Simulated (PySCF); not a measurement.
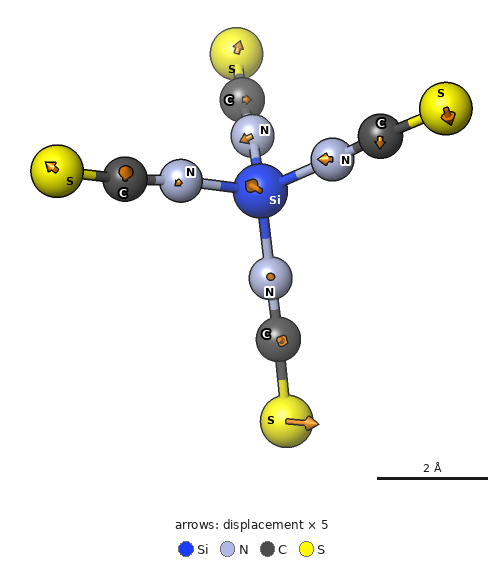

This is a relaxation of SiC₄N₄S₄. The starting structure is drawn; orange arrows show the displacements, 5 times their true length. The two geometries are superimposed by the best rigid fit.

Style: ball-and-stick. Shown from a free direction.

The start comes from GFN2-xTB. Its atoms were then displaced at random by about 0.03 Å.

The calculation used PBE0-D3(BJ)/def2-SVP geometry optimisation, gas phase (PySCF 2.14.0, density-fitted response routines). 

### What happened in the run?

The atom that moves furthest after the best rigid fit is an S atom (0.14 Å). By element the largest moves are S 0.14 Å, Si 0.11 Å, C 0.10 Å, N 0.06 Å. Near-neighbour distances that change, for instance: N–Si 1.793 → 1.696 Å, N–Si 1.652 → 1.696 Å, C–N 1.163 → 1.199 Å, C–S 1.537 → 1.566 Å. Among the angles between lasting bonds that change: N–C–S 171.6° → 179.9°, N–C–S 174.9° → 179.9°, Si–N–C 174.7° → 179.6°. After 9 geometry steps the energy has fallen by 0.423 eV. The run took 98 s on 2 threads of AMD EPYC 9R45 96-Core Processor, with other jobs on the host.
